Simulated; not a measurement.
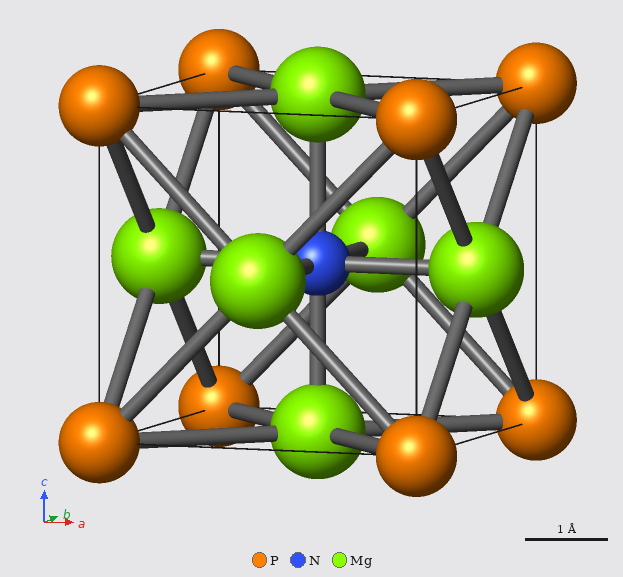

Crystal structure, ball-and-stick style, seen slightly off an axis. The conventional unit cell is outlined; an atom on or near a face, edge or corner is repeated at each equivalent position.

Mg3PN, cubic antiperovskite, space group Pm-3m (No. 221), a = 4.152 Å, b = 4.152 Å, c = 4.152 Å, α = 90.00°, β = 90.00°, γ = 90.00°. The cell started as a structure type filled with these elements by a generator (whether the compound takes this form wasn't checked). Earlier steps of the study may have refined or changed the cell and positions. A calculation with the program used it as input.

This one geometry was computed with an electronic-structure code (DFT, plane waves, PAW) at six levels of theory: LDA, LC-wPBE, r2SCAN, HSE06, PBE0 and PBE. It was relaxed beforehand with r2SCAN.

Which level gives the highest pressure at this volume, and what does that say about its equilibrium volume?

Answer. Highest: PBE (2.2 GPa), which points to the largest equilibrium volume. Lowest, with the smallest volume: LDA (-3.2 GPa). Levels within 0.5 GPa of each other can't be told apart.

How does the band gap change with the level of theory?

Answer. LDA: a gap of 1.69 eV, direct; PBE: a gap of 1.76 eV, direct; r2SCAN: a gap of 2.20 eV, direct; HSE06: a gap of 2.51 eV, direct; PBE0: a gap of 3.19 eV, direct; LC-wPBE: a gap of 6.99 eV, direct.

Collect the results in a table.

Answer.
| level | cutoff (eV) | k-mesh of the run's cell | gap (eV) | pressure (GPa) |
| --- | --- | --- | --- | --- |
| LDA | 420 | 6×6×6 | 1.69 | -3.2 |
| LC-wPBE | 420 | 4×4×4 | 6.99 | -2.1 |
| r2SCAN | 500 | 6×6×6 | 2.20 | 0.0 |
| HSE06 | 420 | 4×4×4 | 2.51 | -0.2 |
| PBE0 | 420 | 4×4×4 | 3.19 | -0.3 |
| PBE | 420 | 6×6×6 | 1.76 | 2.2 |

Gaps are taken on the k-mesh, the band path or extra points of each run.

Wall-clock times with 5 atoms in the input: LDA single point, 0.96 s on 2 threads; PBE band structure, 1.5 s on 2 threads; r2SCAN single point, 2.5 s on 2 threads; HSE06 single point, 8.2 s on one NVIDIA H100 GPU, with 2 threads; PBE0 single point, 9.3 s on one NVIDIA H100 GPU, with 2 threads; LC-wPBE single point, 15 s on one NVIDIA H100 GPU, with 2 threads. They ran on 2 threads of AMD EPYC 7R13 (Zen 3), plus one NVIDIA H100 GPU for 3 of the runs. The times give a sense of scale, and aren't a controlled comparison. The hosts were shared with other jobs. The program was a development build.
